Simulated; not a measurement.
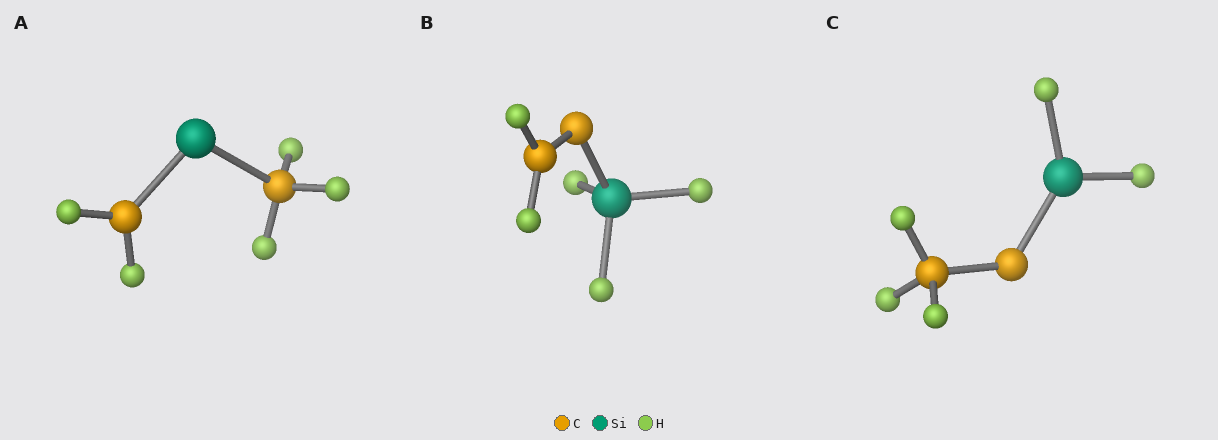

3 stationary structures of one formula. The species has charge −1 and is a spin singlet. Geometries: PBE-D4/def2-SVPD. Electronic energies: PBE-D4/def2-SVPD, without zero-point energy. No frequency run is at hand to confirm each as a minimum. Each is one conformer, not always the lowest.

Rank them by energy, lowest first.

A is lowest (Cs); B lies 1.025 eV above it (Cs), C lies 1.815 eV above it (Cs).

Time and hardware: 3 timed runs behind this (inputs of 8 atoms) took 13 to 19 s of wall time each, on 2 threads of Arm Neoverse V2. The hosts were shared, and the program was a development build.
